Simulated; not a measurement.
**Ti6ClO12: geometry relaxation (part 5 of 5)**

The same run, continued: Ti6ClO12 (slab, 19 atoms in the cell); DFT PBE+D3(BJ), scalar-relativistic, plane waves, PAW, spin-polarised; cutoff 420 eV, 9×4×1 k-mesh, Gaussian smearing of 0.05 eV, collinear spins. The structure derives from an entry of the Crystallography Open Database. The input holds or restrains some coordinates.

Geometry of the input (Å; fractional positions):
```
2.9543  0.0000  0.0000
0.0000  6.5169  0.0000
0.0000  0.0000  28.0666
O  0.0000  0.0000  0.3029
Ti 0.0000  0.5000  0.3483
Ti 0.5000  0.0000  0.3483
O  0.5000  0.3044  0.3483
O  0.5000  0.6956  0.3483
O  0.0000  0.0000  0.3937
O  0.0000  0.5000  0.4189
Ti 0.0000  0.0000  0.4661
Ti 0.5000  0.5000  0.4626
O  0.5000  0.7979  0.4641
O  0.5000  0.2021  0.4641
O  0.0000  0.5000  0.5100
O  0.0000  0.0000  0.5336
Ti 0.0000  0.5000  0.5750
Ti 0.5000  0.0000  0.5862
O  0.5000  0.3135  0.5863
O  0.5000  0.6865  0.5863
O  0.0000  0.0000  0.6248
Cl 0.5000  0.3135  0.6468
```

## Trajectory as extended XYZ, continued
```
19
Lattice="2.9543 0.0000 0.0000 0.0000 6.5169 0.0000 0.0000 0.0000 28.0666" Properties=species:S:1:pos:R:3:forces:R:3 step=17 energy=-22911.89122 accepted=F
O     0.0000    0.0000    8.5000    0.0000  -0.0060   1.4378
Ti    0.0000    3.2585    9.7749    0.0000  -0.0124   3.0206
Ti    1.4771    0.0000    9.7749    0.0000   0.0088  -1.9785
O     1.4771    1.9836    9.7749    0.0000   1.8572  -0.8978
O     1.4771    4.5333    9.7749    0.0000  -1.8539  -0.9038
O     0.0000    0.0000   11.0497    0.0000   0.0166   0.7861
O     0.0000    3.2585   11.7585    0.0000   0.0446  -1.2588
Ti    0.0000    0.1227   13.1443    0.0000  -0.1242  -0.1026
Ti    1.4771    3.3941   13.0195    0.0000  -0.0926  -0.2096
O     1.4771    5.2188   13.0331    0.0000   0.2136   0.0491
O     1.4771    1.3215   13.0360    0.0000  -0.0402  -0.0363
O     0.0000    3.2606   14.3158    0.0000   0.0132   0.2227
O     0.0000    0.0405   14.9878    0.0000  -0.0678   0.1284
Ti    0.0000    3.2868   16.1809    0.0000  -0.0311  -0.2535
Ti    1.4771    0.0450   16.4971    0.0000  -0.1294  -0.2793
O     1.4771    2.0359   16.4052    0.0000   0.0691   0.0573
O     1.4771    4.4996   16.3542    0.0000   0.1761   0.0408
O     0.0000   -0.0033   17.5535    0.0000  -0.0023   0.1481
Cl    1.4771    3.4827   19.3550    0.0000  -0.0393   0.0293
19
Lattice="2.9543 0.0000 0.0000 0.0000 6.5169 0.0000 0.0000 0.0000 28.0666" Properties=species:S:1:pos:R:3:forces:R:3 step=19 energy=-22911.90059 accepted=F
O     0.0000    0.0000    8.5000    0.0000  -0.0059   1.4602
Ti    0.0000    3.2585    9.7749    0.0000  -0.0116   2.9514
Ti    1.4771    0.0000    9.7749    0.0000   0.0090  -2.0386
O     1.4771    1.9836    9.7749    0.0000   1.8752  -0.8864
O     1.4771    4.5333    9.7749    0.0000  -1.8741  -0.8922
O     0.0000    0.0000   11.0497    0.0000   0.0137   0.7957
O     0.0000    3.2585   11.7585    0.0000  -0.0091  -1.3304
Ti    0.0000    0.1071   13.1385    0.0000  -0.0994   0.0230
Ti    1.4771    3.3848   13.0093    0.0000  -0.0454  -0.0170
O     1.4771    5.2154   13.0207    0.0000   0.0755   0.0173
O     1.4771    1.3111   13.0408    0.0000   0.0538  -0.0230
O     0.0000    3.2665   14.3142    0.0000  -0.0131   0.0085
O     0.0000   -0.0082   14.9876    0.0000   0.0037  -0.0549
Ti    0.0000    3.2463   16.1695    0.0000   0.0263   0.0105
Ti    1.4771   -0.0100   16.4862    0.0000  -0.0390   0.0345
O     1.4771    2.0090   16.3819    0.0000   0.0555  -0.0601
O     1.4771    4.4781   16.3865    0.0000  -0.0186  -0.0652
O     0.0000   -0.0163   17.5549    0.0000   0.0138  -0.0377
Cl    1.4771    3.2796   19.3035    0.0000  -0.0103   0.1043
19
Lattice="2.9543 0.0000 0.0000 0.0000 6.5169 0.0000 0.0000 0.0000 28.0666" Properties=species:S:1:pos:R:3:forces:R:3 step=21 energy=-22911.90461 accepted=F
O     0.0000    0.0000    8.5000    0.0000  -0.0066   1.4739
Ti    0.0000    3.2585    9.7749    0.0000  -0.0143   2.9498
Ti    1.4771    0.0000    9.7749    0.0000   0.0102  -2.0863
O     1.4771    1.9836    9.7749    0.0000   1.8754  -0.8842
O     1.4771    4.5333    9.7749    0.0000  -1.8724  -0.8890
O     0.0000    0.0000   11.0497    0.0000  -0.0047   0.8193
O     0.0000    3.2585   11.7585    0.0000  -0.0033  -1.3396
Ti    0.0000    0.1074   13.1334    0.0000  -0.0376   0.0270
Ti    1.4771    3.3886   13.0084    0.0000  -0.1543  -0.0173
O     1.4771    5.2102   13.0230    0.0000   0.1902   0.0091
O     1.4771    1.3093   13.0328    0.0000   0.0122   0.0019
O     0.0000    3.2628   14.3142    0.0000   0.0000  -0.0229
O     0.0000   -0.0031   14.9845    0.0000   0.0064  -0.0782
Ti    0.0000    3.2548   16.1668    0.0000  -0.0200  -0.0158
Ti    1.4771   -0.0052   16.4807    0.0000   0.0042   0.0193
O     1.4771    2.0212   16.3799    0.0000  -0.0019  -0.0022
O     1.4771    4.4861   16.3810    0.0000   0.0138   0.0003
O     0.0000   -0.0070   17.5483    0.0000   0.0069  -0.0033
Cl    1.4771    3.2718   19.3644    0.0000  -0.0043   0.0383
19
Lattice="2.9543 0.0000 0.0000 0.0000 6.5169 0.0000 0.0000 0.0000 28.0666" Properties=species:S:1:pos:R:3:forces:R:3 step=23 energy=-22911.90800
O     0.0000    0.0000    8.5000    0.0000  -0.0054   1.4808
Ti    0.0000    3.2585    9.7749    0.0000  -0.0119   2.9015
Ti    1.4771    0.0000    9.7749    0.0000   0.0086  -2.1061
O     1.4771    1.9836    9.7749    0.0000   1.8887  -0.8773
O     1.4771    4.5333    9.7749    0.0000  -1.8863  -0.8812
O     0.0000    0.0000   11.0497    0.0000   0.0003   0.8162
O     0.0000    3.2585   11.7585    0.0000   0.0045  -1.3404
Ti    0.0000    0.0894   13.1316    0.0000  -0.0002   0.0090
Ti    1.4771    3.3646   13.0060    0.0000   0.0037   0.0031
O     1.4771    5.2139   13.0238    0.0000  -0.0031  -0.0001
O     1.4771    1.3138   13.0323    0.0000   0.0032  -0.0020
O     0.0000    3.2653   14.3133    0.0000  -0.0007  -0.0055
O     0.0000   -0.0002   14.9826    0.0000  -0.0017  -0.0058
Ti    0.0000    3.2560   16.1648    0.0000  -0.0025   0.0087
Ti    1.4771   -0.0037   16.4808    0.0000   0.0034   0.0038
O     1.4771    2.0254   16.3832    0.0000   0.0000   0.0010
O     1.4771    4.4880   16.3895    0.0000   0.0039  -0.0044
O     0.0000    0.0001   17.5478    0.0000  -0.0016  -0.0027
Cl    1.4771    3.2641   19.4154    0.0000  -0.0028   0.0014
```

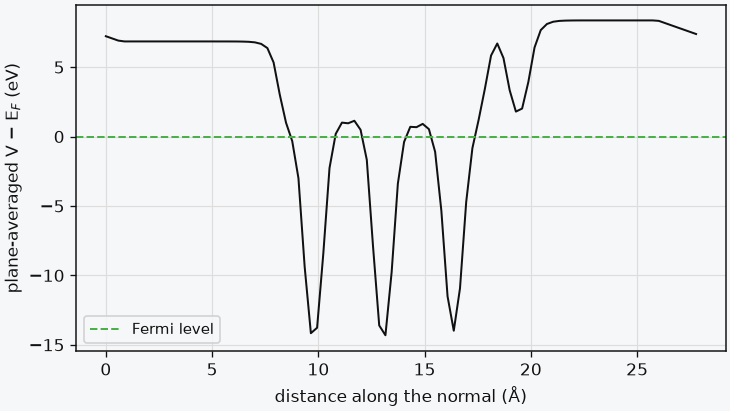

Figure 1. Plane average of the electrostatic potential energy of an electron across the cell, from the Fermi level. The vacuum level lies 8.36 eV above the Fermi level on the upper side and 6.85 eV on the lower.

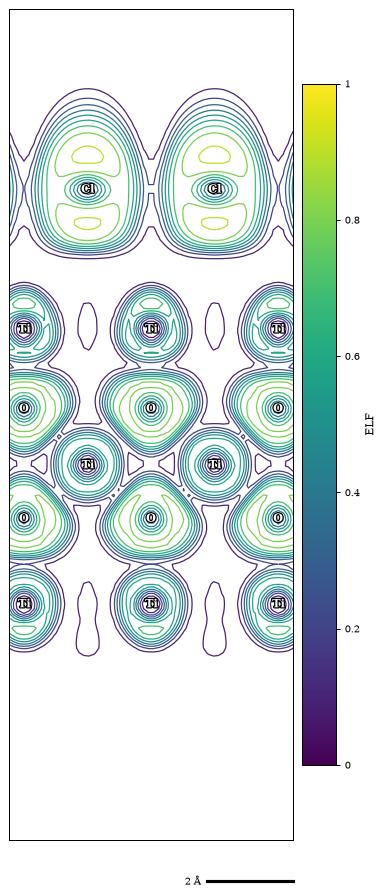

Figure 2. Electron localisation function on the (010) plane of the calculation cell, a cut from vacuum to vacuum. The section cuts through Ti, O and Cl sites. Ti–O (1.85 Å): the ELF is about 0.25 at the midpoint; a polar contact without a shared pair, in a metal. Ti–O (1.94 Å): the ELF is about 0.20 at the midpoint; no shared pair; the contact is polar. Ti–O (1.98 Å): the ELF is about 0.20 at the midpoint; no shared pair; the contact is polar. The strong features right at Ti lie inside the PAW spheres (semicore, d or f shells) and say nothing about bonding. The fields are those of the smooth PAW valence density.

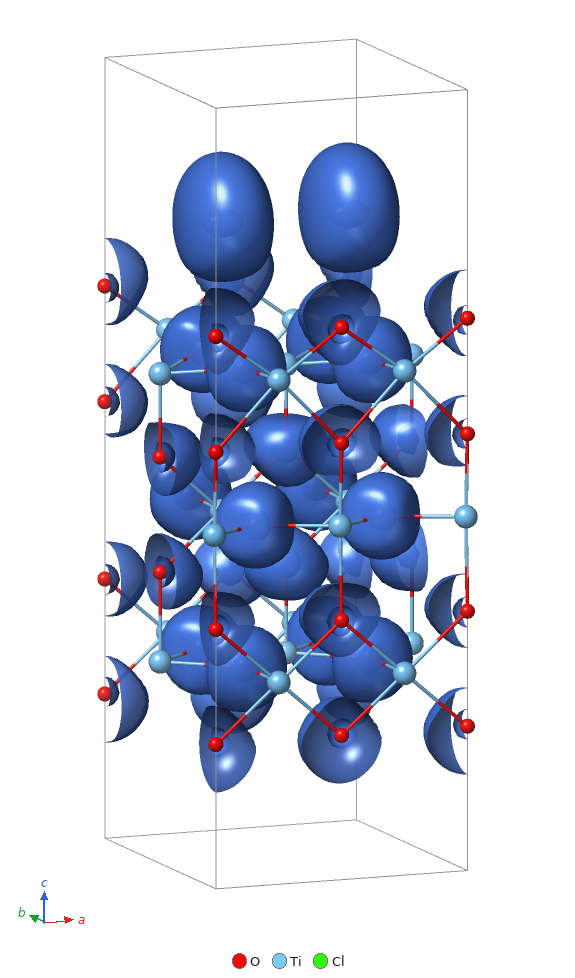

Figure 3. Isosurface of the ELF at 0.65 (blue), seen slightly off an axis. Core shells and regions of very low density are left out. Sticks mark near contacts. Counts are for one cell; the picture repeats the cell along the surface. Profiles from the grid: Ti–O (1.82 Å): the ELF is about 0.25 at the midpoint; no shared pair; the contact is polar.

A run of the PBE+D3(BJ) relaxation behind this (19 atoms in its input) took 18 min (wall time) on 4 threads of Intel Xeon 6975P-C (Granite Rapids), with a peak memory of 2.3 GiB. Command: `dft run input.yaml --threads 4 --pin off --max-ram 10240MiB --backend cpu --events-out ev --progress --plain --runs-dir out`. The host was shared with other jobs. The program was a development build.
